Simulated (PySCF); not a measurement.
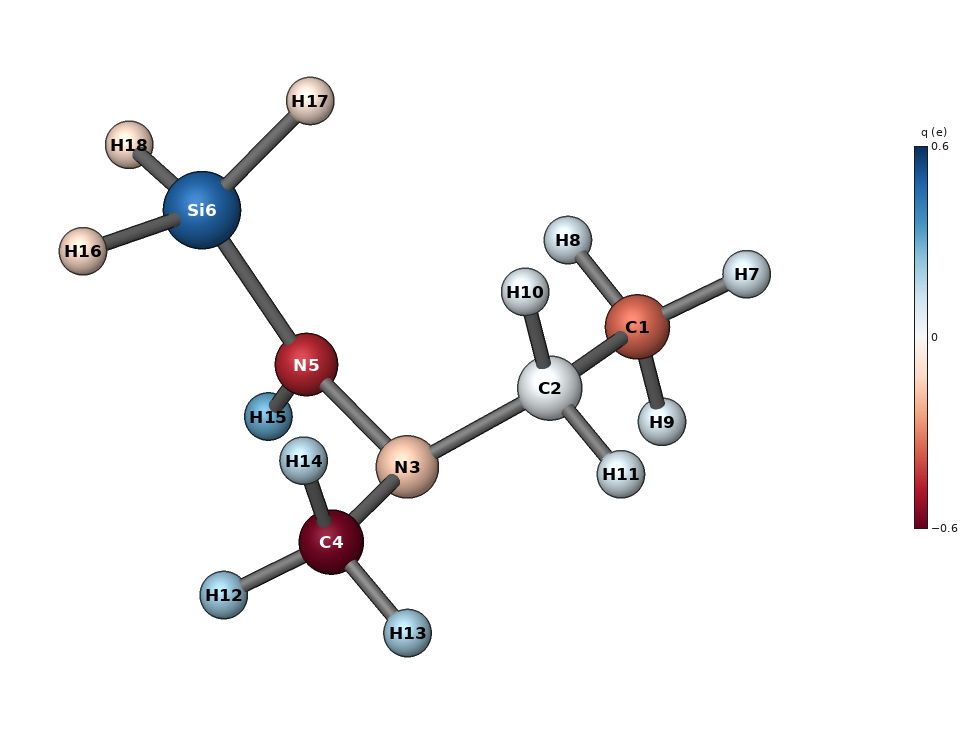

Atoms are coloured by their ESP-fitted charges. Computed geometry: GFN2-xTB optimisation. No frequency run is at hand to confirm it as a minimum. Method: PBE0/pcSseg-1, gas phase (PySCF 2.14.0).

List the ESP-fitted charges.

```csv
atom,value (e)
C1,−0.35
C2,0.03
N3,−0.16
C4,−0.57
N5,−0.45
Si6,0.48
H7,0.10
H8,0.10
H9,0.10
H10,0.06
H11,0.10
H12,0.22
H13,0.20
H14,0.17
H15,0.31
H16,−0.12
H17,−0.09
H18,−0.11
```

The geometry is semi-empirical. Around Si such bond lengths and angles can be off by a tenth of an ångström or more and by several degrees, and values that hang on the shape move with them.

Cost: the PBE0/pcSseg-1 NMR shielding run behind this (18 atoms in its input) took 72 s of wall time on one thread (processor not recorded).
